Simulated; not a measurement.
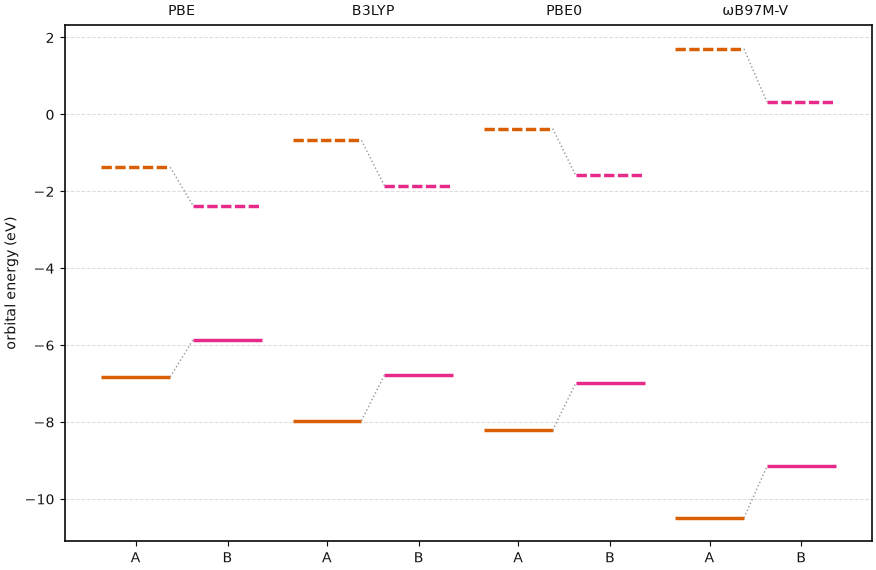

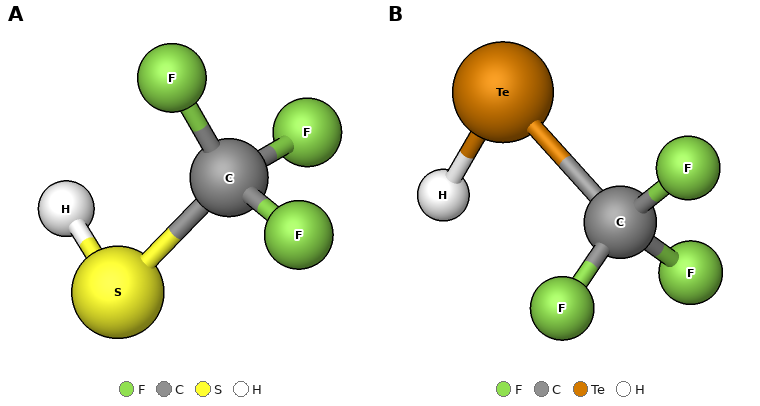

One change: A, CHF₃S (SMILES FC(F)(F)S), becomes B, CHF₃Te (SMILES FC(F)(F)[TeH]). SH on C is replaced by TeH. HOMO (solid) and LUMO (dashed) computed in def2-TZVPP at PBE0-D4/def2-TZVP geometries, both minima by their frequencies, gas phase. Empty levels above zero depend strongly on the basis.

> What does the change do to HOMO and LUMO?

PBE: the HOMO rises by 0.97 eV, the LUMO falls by 1.00 eV, and the separation goes from 5.45 to 3.48 eV. B3LYP: the HOMO rises by 1.18 eV, the LUMO falls by 1.17 eV, and the separation goes from 7.29 to 4.93 eV. PBE0: the HOMO rises by 1.22 eV, the LUMO falls by 1.21 eV, and the separation goes from 7.84 to 5.41 eV. ωB97M-V: the HOMO rises by 1.33 eV, the LUMO falls by 1.38 eV, and the separation goes from 12.20 to 9.48 eV.

> Do the functionals agree on the effect?

They agree on the direction for both levels; the HOMO shift lies between 0.97 and 1.33 eV and the LUMO shift between −1.38 and −1.00 eV, while the separations themselves differ by up to 6.7 eV between functionals.

Note: core potentials past krypton; spin-orbit coupling is left out, and with Te it can shift these values.
